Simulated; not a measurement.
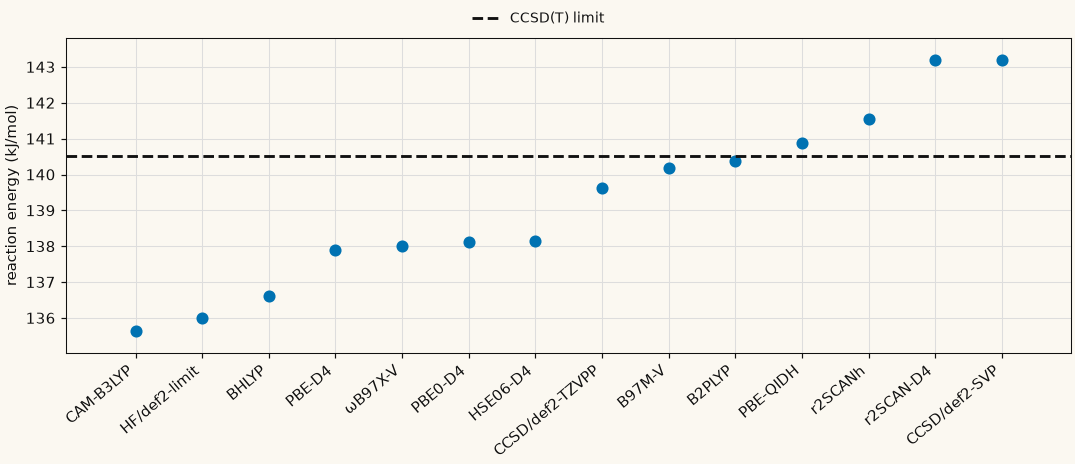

Electronic reaction energy of Si₃NH₆F (F[Si]N([SiH3])[SiH3]) [singlet] + C₂H₆ (CC) → C₂H₅FSi (CC[Si]F) [singlet] + Si₂NH₇ ([SiH3]N[SiH3]) (SMILES in brackets) at several levels (functionals in def2-TZVPP unless a basis is named), isolated molecules at PBE0-D4 triple-zeta geometries, minima by their frequencies, no zero-point or thermal terms. The line is frozen-core CCSD(T) at the basis limit (MP2 extrapolated from triple and quadruple zeta, plus CCSD(T) less MP2 in a smaller set). B2PLYP and PBE-QIDH hold a correlation term that converges slowly with the basis, so part of the distance to the limit is basis error. No dispersion term is added to CAM-B3LYP, BHLYP, B2PLYP, PBE-QIDH and r2SCANh. The distance of CCSD/def2-TZVPP and CCSD/def2-SVP to the limit includes basis error.

Which level comes closest to the line (CCSD(T) limit), and which misses most?

Closest B2PLYP (140.4 kJ/mol), against 140.5 kJ/mol; farthest CAM-B3LYP (135.6 kJ/mol).

What range do the values span, the line included?

From 135.6 kJ/mol (CAM-B3LYP) to 143.2 kJ/mol (CCSD/def2-SVP).

Caveats: one conformer of each flexible molecule.
